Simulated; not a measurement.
```
CELL_PARAMETERS angstrom
5.58247 0.00000 0.00000
0.00000 5.58247 0.00000
0.00000 0.00000 15.61761
ATOMIC_POSITIONS crystal
Tl 0.00000 0.00000 0.63500
Tl 0.50000 0.50000 0.13500
Tl 0.00000 0.00000 0.36500
Tl 0.50000 0.50000 0.86500
Pb 0.00000 0.00000 0.00000
Pb 0.50000 0.50000 0.50000
Cl 0.50000 0.00000 0.00000
Cl 0.00000 0.50000 0.50000
Cl 0.00000 0.50000 0.00000
Cl 0.50000 0.00000 0.50000
Cl 0.00000 0.00000 0.81907
Cl 0.50000 0.50000 0.31907
Cl 0.00000 0.00000 0.18093
Cl 0.50000 0.50000 0.68093
```

Space group I4/mmm; a cell that goes back to a database of computed crystals (as listed there, or changed since), not necessarily the ambient phase; started from the K2MgH4-139 prototype, which need not be the ambient phase.

Level of theory: DFT, r2SCAN+rVV10, plane waves, PAW.

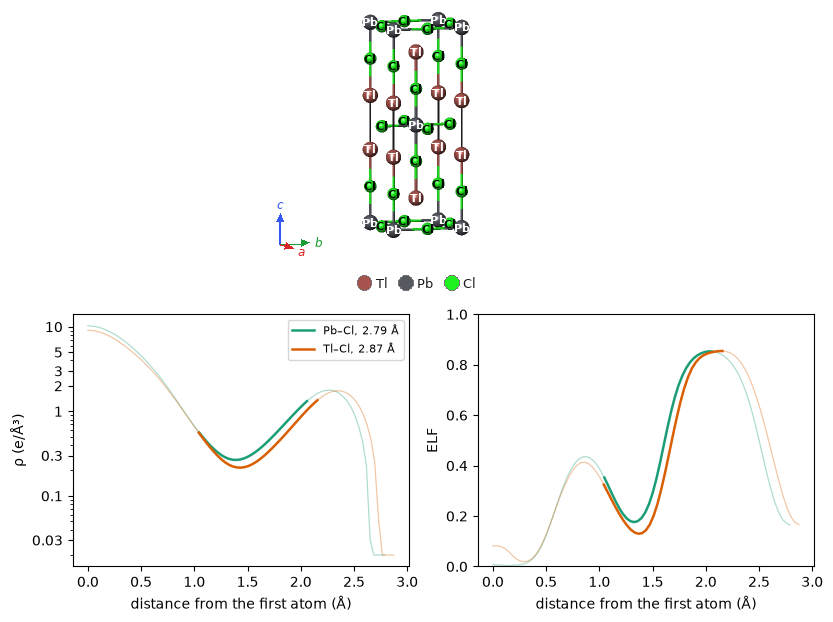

Tl₂PbCl₄. Valence pseudo-density and ELF along straight lines between neighbouring atoms. Thin, pale parts lie inside the atomic spheres. The structure is drawn too.

The density is the valence pseudo-density of a PAW calculation; it isn't the true density close to the nuclei.

**Compare the contacts.**

Pb–Cl (2.79 Å): the density is about 0.27 e/Å³ at the midpoint; the ELF peaks at about 0.85 in the valence shell of Cl, 0.8 Å from its nucleus, and drops to about 0.20 between the two atoms.
Tl–Cl (2.87 Å): ρ at the midpoint is about 0.22 e/Å³; the ELF is about 0.15 at the midpoint: no shared electron pair shows on this line.

Run time: the r2SCAN+rVV10 relaxation behind this (7 atoms in its input) took 80 s of wall time on 4 threads of Arm Neoverse V2, with a peak memory of 2.5 GiB. Launch command: `dft run input.yaml --threads 4 --pin off --max-ram 4608MiB --backend cpu --events-out ev --progress --plain --runs-dir out`. The host was shared, so the time is rough. The program was a development build.
